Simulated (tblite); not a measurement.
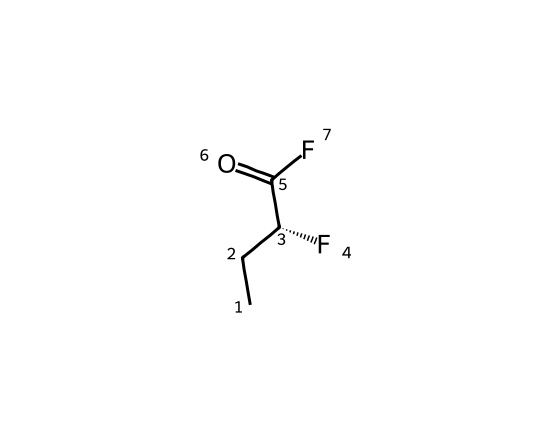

Skeletal drawing with numbered atoms; wedges and dashes mark any stereocentres. The configuration is that of a computed structure (GFN2-xTB).

What are the Cahn–Ingold–Prelog descriptors?

C3: R.
